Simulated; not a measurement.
# Generalised stacking fault on (112) of a Nb-Li solid solution (54 atoms): cost and accuracy of settings

Aim: see how far forces, energy and pressure of generalised stacking fault on (112) of a Nb-Li solid solution (54 atoms) move when the settings change, and what each change costs. A setting counts as converged where the r.m.s. difference of forces stays under 1 % of the r.m.s. force.

Main program and level: unnamed code; Kohn-Sham DFT, PBE, PAW (set soft_2), plane waves.

**1. The starting structure**

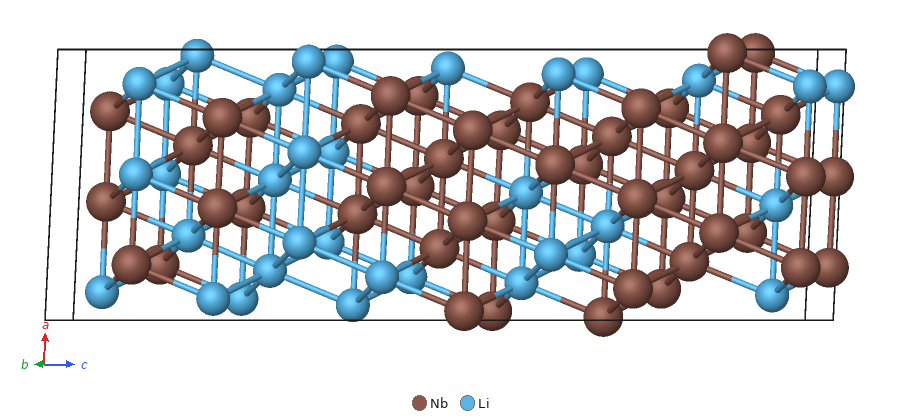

The starting structure, seen from the side, with the c axis across the page (niobium brown, lithium blue). Some periodic images of atoms are drawn too.

The cell holds 54 atoms: 30 Nb and 24 Li. Cell: a = 8.820 Å, b = 4.801 Å, c = 25.177 Å, α = 90.0°, β = 87.2°, γ = 90.0°. It derives from Nb and Li. Bcc Nb lattice (a = 3.3949 Å, the value set for the mixture), cell with z along [112], 3 x 1 x 3 periods; the third cell vector is tilted by 0.417 of 1/2<111> (its sense, twinning or antitwinning, isn't checked) and lengthened by 0.2 Å, so the cell holds one fault; displaced by a Gaussian of 0.01 Å; 24 of 54 Nb sites given to Li at random (lattice constant by Vegard's rule between Nb and Li).

What the set-up can't give: The cell is under 6 Å thick along one periodic direction, so every atom has periodic images of itself close by, which move with it. The host structure and its lattice constant were typed by rule, without a check against the phase diagram.

**2. Plane-wave single point**

This run is the reference for what follows, at a cutoff of 420 eV.

input.yaml

```yaml
crystal:
  lattice:
    - [8.82021, 0.0, 0.0]
    - [0.0, 4.80111, 0.0]
    - [1.22504, 0.0, 25.14732]
  atoms:
    - { symbol: Nb, position: [0.53046, 0.99947, 0.99218] }
    - { symbol: Nb, position: [0.19442, 0.00111, 0.99115] }
    - { symbol: Li, position: [0.86333, 0.00176, 0.9917] }
    - { symbol: Nb, position: [0.77127, 0.49721, 0.05379] }
    - { symbol: Nb, position: [0.43747, 0.50134, 0.05439] }
    - { symbol: Li, position: [0.10424, 0.50079, 0.05474] }
    - { symbol: Li, position: [0.87293, 0.00146, 0.10948] }
    - { symbol: Li, position: [0.539, 0.00013, 0.11046] }
    - { symbol: Nb, position: [0.2054, 0.99986, 0.11033] }
    - { symbol: Nb, position: [0.6444, 0.49904, 0.16508] }
    - { symbol: Li, position: [0.31291, 0.5014, 0.16508] }
    - { symbol: Li, position: [0.97678, 0.49827, 0.1651] }
    - { symbol: Nb, position: [0.74782, 0.99869, 0.22063] }
    - { symbol: Nb, position: [0.41417, 0.00201, 0.21994] }
    - { symbol: Li, position: [0.07962, 0.99825, 0.21994] }
    - { symbol: Li, position: [0.85104, 0.50004, 0.27551] }
    - { symbol: Li, position: [0.51698, 0.49971, 0.27512] }
    - { symbol: Li, position: [0.18269, 0.50076, 0.27439] }
    - { symbol: Li, position: [0.62054, 0.00071, 0.33064] }
    - { symbol: Li, position: [0.28738, 0.00508, 0.33017] }
    - { symbol: Li, position: [0.95495, 0.99838, 0.3307] }
    - { symbol: Nb, position: [0.72469, 0.50104, 0.38487] }
    - { symbol: Nb, position: [0.39176, 0.49757, 0.3858] }
    - { symbol: Li, position: [0.05604, 0.49898, 0.38556] }
    - { symbol: Nb, position: [0.82817, 0.00098, 0.44071] }
    - { symbol: Nb, position: [0.49396, 0.00081, 0.44102] }
    - { symbol: Li, position: [0.15957, 0.00361, 0.44099] }
    - { symbol: Nb, position: [0.59688, 0.501, 0.49625] }
    - { symbol: Nb, position: [0.26409, 0.4988, 0.49601] }
    - { symbol: Li, position: [0.92983, 0.50142, 0.49596] }
    - { symbol: Nb, position: [0.70138, 0.99869, 0.55094] }
    - { symbol: Nb, position: [0.36653, 0.00473, 0.54988] }
    - { symbol: Nb, position: [0.03441, 0.00037, 0.55086] }
    - { symbol: Nb, position: [0.80491, 0.50211, 0.60604] }
    - { symbol: Li, position: [0.47066, 0.50218, 0.6064] }
    - { symbol: Li, position: [0.13709, 0.50218, 0.60614] }
    - { symbol: Nb, position: [0.57407, 0.99371, 0.6612] }
    - { symbol: Li, position: [0.24216, 0.99922, 0.66148] }
    - { symbol: Li, position: [0.9083, 0.00199, 0.66046] }
    - { symbol: Nb, position: [0.67855, 0.49864, 0.71581] }
    - { symbol: Li, position: [0.34686, 0.50163, 0.71604] }
    - { symbol: Nb, position: [0.01276, 0.50192, 0.71598] }
    - { symbol: Nb, position: [0.78274, 0.99908, 0.77107] }
    - { symbol: Nb, position: [0.44916, 0.99828, 0.77183] }
    - { symbol: Nb, position: [0.11658, 0.00102, 0.77176] }
    - { symbol: Nb, position: [0.55253, 0.50165, 0.82658] }
    - { symbol: Nb, position: [0.21658, 0.50277, 0.82574] }
    - { symbol: Li, position: [0.88481, 0.50352, 0.82697] }
    - { symbol: Nb, position: [0.65386, 0.00143, 0.88108] }
    - { symbol: Nb, position: [0.32269, 0.00151, 0.88147] }
    - { symbol: Nb, position: [0.98668, 0.00062, 0.88076] }
    - { symbol: Nb, position: [0.75877, 0.49809, 0.93645] }
    - { symbol: Li, position: [0.42455, 0.50147, 0.93643] }
    - { symbol: Li, position: [0.09213, 0.50072, 0.93671] }
kpoints:
  mp_grid: { grid: [2, 4, 1] }
hamiltonian:
  xc: pbe
scf:
  occupations: { method: cold, width: 0.15 }
output:
  forces: true
  stress: true
  populations: true
  dos:
    method: { smearing: { sigma: 0.08 } }
    de: 0.1
    projected: { site_lists: { Li: [Li], Nb: [Nb] } }
  eigenvalues: true
  write_density: true
  write_potential: true
  volumetric_format: npy
  elf: true
```

Started as:

```
dft run input.yaml --threads 4 --pin off --max-ram 8192MiB --backend cpu --events-out ev --progress --plain --runs-dir out
```

Numbers of over 12 decimals in the logs are rounded to 6 here.

Log:

```text
Engine: dft, x86_64-unknown-linux-gnu
Pseudopotentials: kind: paw
Pseudopotential: Nb, paw, valence charge 13, recommended cutoff 420 eV (normal), Nb.paw
Pseudopotential: Li, paw, valence charge 3, recommended cutoff 420 eV (normal), Li.paw
[... 5 lines on functional and potentials left out ...]
Crystal: 54 atoms, lattice volume = 1064.908 Å³
Basis set: ecut = 420 eV, 20759 PW (Γ), exchange–correlation on 120×72×360 points (8 copies of the dense FFT grid, shifted against one another)
Bands: 285, of which v1, the nominal top of the filled ones, is band 231 counted from 1 (230 counted from 0)
Symmetry: 1 space group operations
Space group: P1 (ITA 1), of the structure as read, at distance tolerance 1.0e-4 Å
k-points: 6 of 8 (time reversal used)
[... 5 lines on functional and potentials left out ...]
Initial density: superposition of atomic densities (neutral atoms: chi_scale 0, normalization atom), corrected by the library's trained network
Initial wavefunctions: pseudopotential atomic-orbital guess
Functional: x = pbe(κ = 0.804, μ = 0.219515), c = pbe(β = 0.066725)
SCF iter   1: F=—  HF=-141452.382482 eV  |F-HF|=—  |Δ(HF+E_count)|=         —  Δρ=8.74e-3  dr2=3.11e1  ethr=1.77e-3  ⟨swp⟩=9.5  Hψ=7982  notcnv=0
preconditioner: auto → Kerker (q_TF=auto, 2.374 Å⁻¹)  [metal: Δε(μ)=0.013 eV  Ē_g=2.510 eV  σ=0.150 eV  W_gap=0.06  n_scr=234 (ndim 8)  ℏωp=15.0 eV  f_vac=0.000  D(μ)=70.63/eV (n_scr^D=758)]
SCF iter   2: F=—  HF=-141452.261257 eV  |F-HF|=—  |Δ(HF+E_count)|=   1.21e-1  S|Δr|=    0.00e0  Δρ=3.69e-3  dr2=4.29e0  ethr=1.77e-3  ⟨swp⟩=1.0  Hψ=1968  notcnv=0  defer=1
SCF iter   3: F=—  HF=-141452.219888 eV  |F-HF|=—  |Δ(HF+E_count)|=   4.14e-2  S|Δr|=    0.00e0  Δρ=1.04e-3  dr2=4.62e-2  ethr=9.28e-4  ⟨swp⟩=1.0  Hψ=1552  notcnv=0  defer=1
SCF iter   4: F=—  HF=-141452.217948 eV  |F-HF|=—  |Δ(HF+E_count)|=   1.94e-3  S|Δr|=    0.00e0  Δρ=3.47e-4  dr2=5.02e-3  ethr=1.00e-5  ⟨swp⟩=2.0  Hψ=1771  notcnv=0  defer=1
SCF iter   5: F=—  HF=-141452.217682 eV  |F-HF|=—  |Δ(HF+E_count)|=   2.66e-4  S|Δr|=    0.00e0  Δρ=1.07e-4  dr2=5.74e-4  ethr=1.09e-6  ⟨swp⟩=2.0  Hψ=1941  notcnv=0  defer=1
SCF iter   6: F=—  HF=-141452.217663 eV  |F-HF|=—  |Δ(HF+E_count)|=   1.91e-5  S|Δr|=    0.00e0  Δρ=4.37e-5  dr2=8.49e-5  ethr=1.24e-7  ⟨swp⟩=2.0  Hψ=1842  notcnv=0  defer=1
SCF iter   7: F=—  HF=-141452.217512 eV  |F-HF|=—  |Δ(HF+E_count)|=   1.50e-4  S|Δr|=    0.00e0  Δρ=1.20e-5  dr2=4.85e-6  ethr=1.84e-8  ⟨swp⟩=2.0  Hψ=2179  notcnv=0  defer=1
SCF iter   8: F=—  HF=-141452.217512 eV  |F-HF|=—  |Δ(HF+E_count)|=   3.14e-7  S|Δr|=    0.00e0  Δρ=3.84e-6  dr2=4.84e-7  ethr=1.05e-9  ⟨swp⟩=2.0  Hψ=2089  notcnv=0  defer=1
SCF iter   9: F=-141452.217512 eV  HF=-141452.217512 eV  |F-HF|=3.77e-8  |Δ(HF+E_count)|=   3.39e-8  S|Δr|=    0.00e0  Δρ=1.28e-6  dr2=5.32e-8  ethr=2.16e-11  ⟨swp⟩=15.8  Hψ=10549  notcnv=0
SCF 1 converged in 9 iterations: F = -141452.217512 eV  dr2 = 5.32e-8
  greatest PAW one-centre occupation: 1.000 electrons in one spin orbital (limit 2), on the Li atom at site 47 (counted from 0), in its partial waves of l = 0
SCF converged after 9 iterations
Stability not checked: this state was not tested for a lower state beside it, because cold or Methfessel-Paxton smearing, or corrected tetrahedra, fill the levels in a way that the test cannot read (fill_not_monotonic; see scf.lower_state_search)
Free energy (F): -141452.217512 eV
Harris-Foulkes:  -141452.217512 eV  (|F-HF|=3.77e-8)
Internal energy: -141452.207437 eV  (E = F + TS)
E sigma→0 (E₀):  -141452.214154 eV
Entropy (-TS):   -0.010075 eV (-0.187 meV/atom)
Fermi energy:    9.206212 eV
--- Per-component energies (eV) ---
  E_band       = -6988.644224
  E_kinetic    = 12197.480827
  E_local      = -53586.329194  (includes V_loc(G=0)·N_el)
  E_nonlocal   = 2820.048438
  E_hartree    = 20856.519937
  E_xc         = -5439.337645
  E_vxc        = -6606.852526  (∫ρ·V_xc dr)
  E_paw        = -92704.230076  (= ΣΔE_a)
  E_vpaw       = -3526.018207  (= ΣTr[D̂ρ^β])
  E_aug_tail   = 0.000574  (compensation charges beyond the density's cutoff)
  E_ewald      = -25596.360298
  E_smearing   = -0.010075  (= −TS)
  E_closure    = 0.000000  (closes the sum)
  Σ components = -141452.217512   (vs F -141452.217512, Δ=0.00e0)
--- Forces (eV/Å), atoms counted from 1 ---
  atom   1  Nb     0.13942446     0.02506031     0.10503107
  atom   2  Nb     1.64948151    -0.00918392     0.61332246
  atom   3  Li     0.07723420    -0.05352630    -0.02472491
  atom   4  Nb    -2.22122676     0.06757905    -0.31377058
  atom   5  Nb     0.12838613    -0.01680884    -0.05871779
  atom   6  Li    -0.11980416    -0.00277252     0.02497074
  atom   7  Li    -0.12750326    -0.03983274     0.10043384
  atom   8  Li     0.41496281     0.00038959    -0.04084977
  atom   9  Nb     1.66580941     0.01885482    -1.48155928
  atom  10  Nb    -0.19986027    -0.01140217     0.07083399
  atom  11  Li    -0.22799595    -0.00592063     0.04150351
  atom  12  Li     0.01914960     0.01025184    -0.12682030
  atom  13  Nb    -2.11171693     0.01658056    -1.08602944
  atom  14  Nb     1.81752792    -0.01052865    -1.08069516
[...]
atom  53  Li    -0.28671381    -0.01033727     0.06523762
  atom  54  Li     0.07373030     0.00076922     0.05973231
  max |Σ_I F_I| component: 8.85e-6 eV/Å
--- Stress (GPa, compression-positive) ---
      -11.434860       0.022998       0.178685
        0.022998      -9.865801       0.041637
        0.178685       0.041637     -10.119611
  P = ⅓ Tr σ = -10.4734 GPa (-104.734 kbar)
--- Band table (eV; the first three rows and the last of 6) ---
  k-point 0: bands = ["-45.8538", "-45.8433", "-45.7438", "-45.7078", [... 269 levels ...], "11.0048", "11.0524", "11.1130", "11.1437", "11.1831", "11.2352", "11.2902", "11.3397", "11.3635", "11.3799", "11.4762", "11.4914"]
[...]
--- Löwdin populations: 54 sites ---
  site symbol       q [e]
     0     Nb     13.0200
     1     Nb     13.1944
     2     Li      2.6457
[...]
53     Li      2.6249
  spilling = 0.008237 (of n_electrons = 462.000000)
```

It took 57 s on 4 threads of Intel Xeon Platinum 8375C at 2.90GHz (Ice Lake), shared host; peak memory 4.5 GiB.

Reading the cycles: dr2 is the Hartree energy of the density residual (eV), the measure of convergence; HF is the Harris–Foulkes estimate of the energy, which meets the free energy F at convergence.

The run gave:

```
free energy                             : -141452.2175 eV
free energy per atom                    : -2619.4855 eV/atom
SCF cycles                              : 9
pressure                                : -10.47 GPa
r.m.s. force component                  : 0.5269 eV/Å
longest force                           : 2.519 eV/Å
Fermi energy                            : 9.206 eV
levels partly filled by over 2 per cent : 60
spilling of the projection              : 0.008237
```

The r.m.s. force component of 0.53 eV/Å and the pressure of -10 GPa set the scale for the differences below.

**3. Cutoff 500 eV**

The basis is enlarged, to see how much basis error the reference still holds. It goes from 420 to 500 eV.

input.yaml, the sections that differ from step 2:

```yaml
output:
  forces: true
  stress: true
  populations: true
  dos:
    method: { smearing: { sigma: 0.1 } }
    de: 0.1
    projected: { site_lists: { Li: [Li], Nb: [Nb] } }
  eigenvalues: true
basis:
  ecutwfc: "500 eV"
# crystal, kpoints, hamiltonian, scf: as in step 2
```

Log:

```text
[...]
Crystal: 54 atoms, lattice volume = 1064.908 Å³
Basis set: ecut = 500 eV, 27007 PW (Γ), exchange–correlation on 144×72×384 points (8 copies of the dense FFT grid, shifted against one another)
Bands: 285, of which v1, the nominal top of the filled ones, is band 231 counted from 1 (230 counted from 0)
Symmetry: 1 space group operations
[...]
k-points: 6 of 8 (time reversal used)
[...]
SCF iter   1: F=—  HF=-141452.397252 eV  |F-HF|=—  |Δ(HF+E_count)|=         —  Δρ=8.73e-3  dr2=3.11e1  ethr=1.77e-3  ⟨swp⟩=9.3  Hψ=7893  notcnv=0
[...]
SCF iter   8: F=—  HF=-141452.235304 eV  |F-HF|=—  |Δ(HF+E_count)|=   2.89e-7  S|Δr|=    0.00e0  Δρ=3.89e-6  dr2=4.93e-7  ethr=1.01e-9  ⟨swp⟩=2.0  Hψ=2101  notcnv=0  defer=1
SCF iter   9: F=-141452.235304 eV  HF=-141452.235304 eV  |F-HF|=3.65e-8  |Δ(HF+E_count)|=   3.27e-8  S|Δr|=    0.00e0  Δρ=1.29e-6  dr2=5.22e-8  ethr=2.16e-11  ⟨swp⟩=12.0  Hψ=6746  notcnv=0
SCF 1 converged in 9 iterations: F = -141452.235304 eV  dr2 = 5.22e-8
[...]
SCF converged after 9 iterations
[...]
Free energy (F): -141452.235304 eV
[...]
Internal energy: -141452.225229 eV  (E = F + TS)
E sigma→0 (E₀):  -141452.231946 eV
Entropy (-TS):   -0.010075 eV (-0.187 meV/atom)
Fermi energy:    9.206154 eV
[...]
Σ components = -141452.235304   (vs F -141452.235304, Δ=0.00e0)
--- Forces (eV/Å), atoms counted from 1 ---
  atom   1  Nb     0.13932175     0.02506494     0.10504176
  atom   2  Nb     1.64954952    -0.00918505     0.61334319
  atom   3  Li     0.07721079    -0.05352218    -0.02475493
  atom   4  Nb    -2.22126558     0.06758166    -0.31374313
[...]
atom  54  Li     0.07371815     0.00076963     0.05971789
  max |Σ_I F_I| component: 1.57e-5 eV/Å
--- Stress (GPa, compression-positive) ---
      -11.436601       0.022990       0.178699
        0.022990      -9.867501       0.041625
        0.178699       0.041625     -10.121255
  P = ⅓ Tr σ = -10.4751 GPa (-104.751 kbar)
--- Band table (eV; the first three rows and the last of 6) ---
[...]
--- Löwdin populations: 54 sites ---
  site symbol       q [e]
     0     Nb     13.0200
     1     Nb     13.1943
     2     Li      2.6457
[...]
53     Li      2.6249
  spilling = 0.008240 (of n_electrons = 462.000000)
```

Wall time 64 s (4 threads); peak memory 4.9 GiB; 4.2 min of CPU time.

Forces differ from the reference by 0.036 meV/Å r.m.s., 0.0069 % of their size, well within a tolerance of 1 %; the energy by -0.33 meV/atom.

**4. Functional RPBE**

This functional strengthens the gradient correction of exchange, which tends to weaken binding against PBE.

This step: Kohn-Sham DFT, RPBE, PAW (set soft_2), plane waves.

input.yaml, the sections that differ from step 3:

```yaml
hamiltonian:
  xc: rpbe
output:
  forces: true
  stress: true
  populations: true
  dos:
    method: { smearing: { sigma: 0.08 } }
    de: 0.1
    projected: { site_lists: { Li: [Li], Nb: [Nb] } }
  eigenvalues: true
# crystal, kpoints, scf: as in step 3
# basis: removed
```

Log:

```text
[...]
Crystal: 54 atoms, lattice volume = 1064.908 Å³
Basis set: ecut = 420 eV, 20759 PW (Γ), exchange–correlation on 120×72×360 points (8 copies of the dense FFT grid, shifted against one another)
Bands: 285, of which v1, the nominal top of the filled ones, is band 231 counted from 1 (230 counted from 0)
Symmetry: 1 space group operations
[...]
k-points: 6 of 8 (time reversal used)
[...]
SCF iter   1: F=—  HF=-141678.816462 eV  |F-HF|=—  |Δ(HF+E_count)|=         —  Δρ=8.93e-3  dr2=3.18e1  ethr=1.77e-3  ⟨swp⟩=9.5  Hψ=7823  notcnv=0
[...]
SCF iter   9: F=—  HF=-141678.648523 eV  |F-HF|=—  |Δ(HF+E_count)|=   2.62e-8  S|Δr|=    0.00e0  Δρ=1.45e-6  dr2=1.04e-7  ethr=2.16e-11  ⟨swp⟩=11.7  Hψ=6633  notcnv=0
SCF iter  10: F=-141678.648523 eV  HF=-141678.648523 eV  |F-HF|=4.19e-9  |Δ(HF+E_count)|=   4.48e-9  S|Δr|=    0.00e0  Δρ=4.54e-7  dr2=6.28e-9  ethr=2.16e-11  ⟨swp⟩=3.0  Hψ=3540  notcnv=0
SCF 1 converged in 10 iterations: F = -141678.648523 eV  dr2 = 6.28e-9
[...]
SCF converged after 10 iterations
[...]
Free energy (F): -141678.648523 eV
[...]
Internal energy: -141678.638883 eV  (E = F + TS)
E sigma→0 (E₀):  -141678.645309 eV
Entropy (-TS):   -0.009639 eV (-0.179 meV/atom)
Fermi energy:    9.294075 eV
[...]
Σ components = -141678.648523   (vs F -141678.648523, Δ=0.00e0)
--- Forces (eV/Å), atoms counted from 1 ---
  atom   1  Nb     0.17272764     0.02562999     0.11411240
  atom   2  Nb     1.60233015    -0.00931267     0.62883503
  atom   3  Li     0.09217270    -0.05550005    -0.01205102
  atom   4  Nb    -2.15480917     0.06956975    -0.30268684
[...]
atom  54  Li     0.08207436     0.00094798     0.07599084
  max |Σ_I F_I| component: 7.53e-6 eV/Å
--- Stress (GPa, compression-positive) ---
       -9.734553       0.022537       0.187376
        0.022537      -8.163952       0.041458
        0.187376       0.041458      -8.396809
  P = ⅓ Tr σ = -8.7651 GPa (-87.651 kbar)
--- Band table (eV; the first three rows and the last of 6) ---
[...]
--- Löwdin populations: 54 sites ---
  site symbol       q [e]
     0     Nb     13.0179
     1     Nb     13.1908
     2     Li      2.6493
[...]
53     Li      2.6278
  spilling = 0.008226 (of n_electrons = 462.000000)
```

It took 59 s on 4 threads; peak memory 4.5 GiB.

Forces differ from the reference by 23 meV/Å r.m.s., 4.4 % of their size; the pressure by +1.7 GPa.

**5. Accuracy high**

The program's preset is set to high. The cutoff stays at 420 eV, so this doesn't test the plane-wave basis.

This step: Kohn-Sham DFT, PBE, PAW (set soft_2), plane waves.

input.yaml, the sections that differ from step 4:

```yaml
hamiltonian:
  xc: pbe
output:
  forces: true
  stress: true
  populations: true
  dos:
    method: { smearing: { sigma: 0.1 } }
    de: 0.1
    projected: { site_lists: { Li: [Li], Nb: [Nb] } }
  eigenvalues: true
accuracy: high
# crystal, kpoints, scf: as in step 4
```

Log:

```text
[...]
Crystal: 54 atoms, lattice volume = 1064.908 Å³
Basis set: ecut = 420 eV, 20759 PW (Γ), exchange–correlation on 144×80×384 points (8 copies of the dense FFT grid, shifted against one another)
Bands: 285, of which v1, the nominal top of the filled ones, is band 231 counted from 1 (230 counted from 0)
Symmetry: 1 space group operations
[...]
k-points: 6 of 8 (time reversal used)
[...]
SCF iter   1: F=—  HF=-141452.382145 eV  |F-HF|=—  |Δ(HF+E_count)|=         —  Δρ=8.73e-3  dr2=3.11e1  ethr=1.77e-3  ⟨swp⟩=9.5  Hψ=7980  notcnv=0
[...]
SCF iter  11: F=—  HF=-141452.217512 eV  |F-HF|=—  |Δ(HF+E_count)|=  2.91e-10  S|Δr|=    0.00e0  Δρ=1.57e-7  dr2=5.81e-10  ethr=1.00e-12  ⟨swp⟩=3.8  Hψ=4603  notcnv=0
SCF iter  12: F=-141452.217512 eV  HF=-141452.217512 eV  |F-HF|=2.91e-11  |Δ(HF+E_count)|=  8.73e-11  S|Δr|=    0.00e0  Δρ=4.01e-8  dr2=4.69e-11  ethr=1.00e-12  ⟨swp⟩=3.0  Hψ=3632  notcnv=0
SCF 1 converged in 12 iterations: F = -141452.217512 eV  dr2 = 4.69e-11
[...]
SCF converged after 12 iterations
[...]
Free energy (F): -141452.217512 eV
[...]
Internal energy: -141452.207438 eV  (E = F + TS)
E sigma→0 (E₀):  -141452.214154 eV
Entropy (-TS):   -0.010074 eV (-0.187 meV/atom)
Fermi energy:    9.206212 eV
[...]
Σ components = -141452.217512   (vs F -141452.217512, Δ=0.00e0)
--- Forces (eV/Å), atoms counted from 1 ---
  atom   1  Nb     0.13941191     0.02506011     0.10502924
  atom   2  Nb     1.64947953    -0.00918391     0.61331007
  atom   3  Li     0.07725099    -0.05352609    -0.02470923
  atom   4  Nb    -2.22124082     0.06757932    -0.31376149
[...]
atom  54  Li     0.07373752     0.00076914     0.05975154
  max |Σ_I F_I| component: 5.61e-7 eV/Å
--- Stress (GPa, compression-positive) ---
      -11.434852       0.022998       0.178690
        0.022998      -9.865795       0.041637
        0.178690       0.041637     -10.119607
  P = ⅓ Tr σ = -10.4734 GPa (-104.734 kbar)
--- Band table (eV; the first three rows and the last of 6) ---
[...]
--- Löwdin populations: 54 sites ---
  site symbol       q [e]
     0     Nb     13.0200
     1     Nb     13.1944
     2     Li      2.6457
[...]
53     Li      2.6249
  spilling = 0.008237 (of n_electrons = 462.000000)
```

It took 63 s on 4 threads; peak memory 4.6 GiB; 4 min of CPU time.

Forces differ from the reference by 0.01 meV/Å r.m.s., 0.0018 % of their size, well within a tolerance of 1 %.

(Continued in part 2 of 3.)

[Logs are printed without paths, hosts, clocks, repeated set-up lines and the standing remarks that a program may print on its own settings, such as how far it seeks lower states.]

[Hosts, paths, dates, database ids (printed as entryN), source tags and the programs' standing remarks are cut or masked in the printed files.]
